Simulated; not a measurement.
# The potential across 1T-SbSeI monolayer

1T-SbSeI monolayer between vacuum on both sides (PBE-D3(BJ), 12 × 12 k-points in the plane). The curve is the electrostatic potential energy of an electron, averaged over planes parallel to the surface; zero is the valence edge.

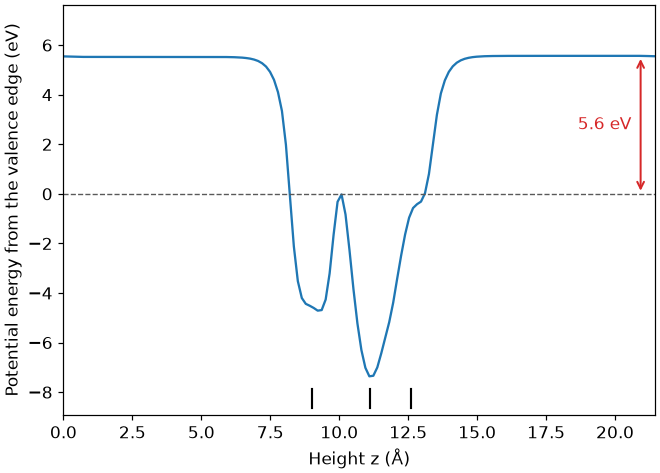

Away from the layers the potential is flat, and its height above the valence edge is the ionisation energy: 5.6 eV on the upper face and 5.5 eV on the lower one. The ticks at the foot mark the three atomic layers, 3.6 Å from the first to the last. Near the atoms the curve depends on how their cores are smoothed; only its flat parts count here. PBE puts the valence edge too high as a rule, so measured ionisation energies tend to be larger. Whether such a sheet can be made isn't tested here.

Unless a measurement is named, the values are calculated.

Measured cost: 10 s on 2 threads of Intel Xeon Platinum 8559C (Emerald Rapids), shared host (SCF, bands and DOS, PBE-D3(BJ), SbSeI, 3 atoms, k-mesh 12×12×1, cutoff 420 eV).
